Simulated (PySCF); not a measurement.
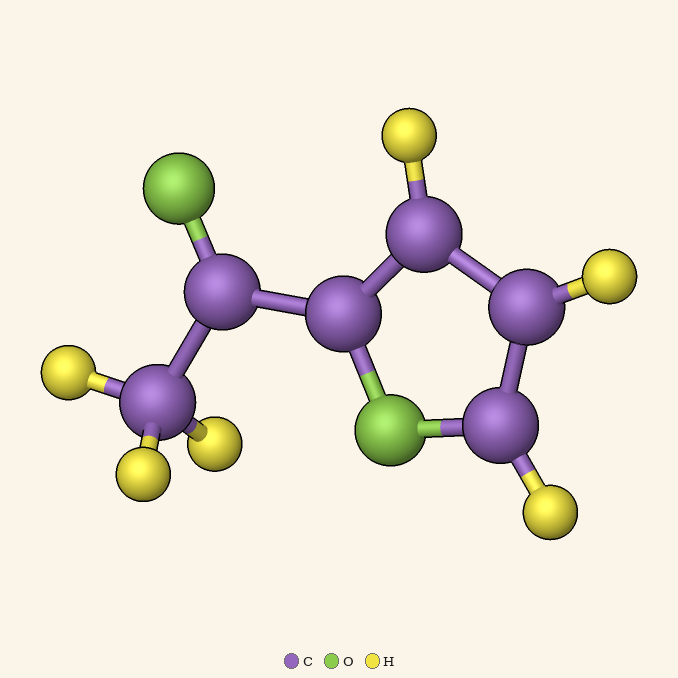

The picture comes from a calculation with PySCF.

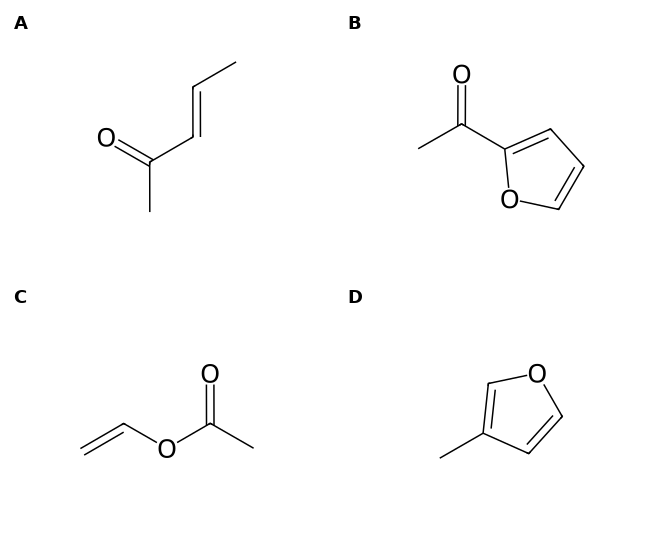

Which structural formula matches the 3D model?

Answer. B, `CC(=O)c1ccco1`.

Timing: 4 timed runs behind this (inputs of 12 to 14 atoms) needed 20 to 48 s of wall time each, on one thread of Arm Neoverse V1 or Arm Neoverse V2 (where recorded). Some hosts were shared, so the times are rough.
